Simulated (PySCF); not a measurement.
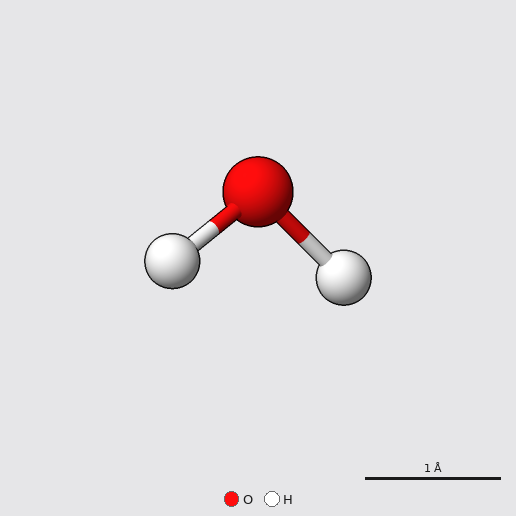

Rendered structure (ball-and-stick style).

Computed geometry: PBE0-D4/def2-TZVP optimisation. No frequency run is at hand to confirm it as a minimum.

> Count the atoms of each element.

H₂O, 3 atoms: 2 hydrogen and 1 oxygen.

> Count the bonded pairs by element.

2 O–H. Sticks follow a distance rule.

> What is the point group of this geometry?

C2v.

Time and hardware: the PBE0-D4/def2-TZVP relaxation behind this (3 atoms in its input) needed 3.8 s of wall time on 4 threads of Intel Xeon Platinum 8581C. The host was shared with other jobs.
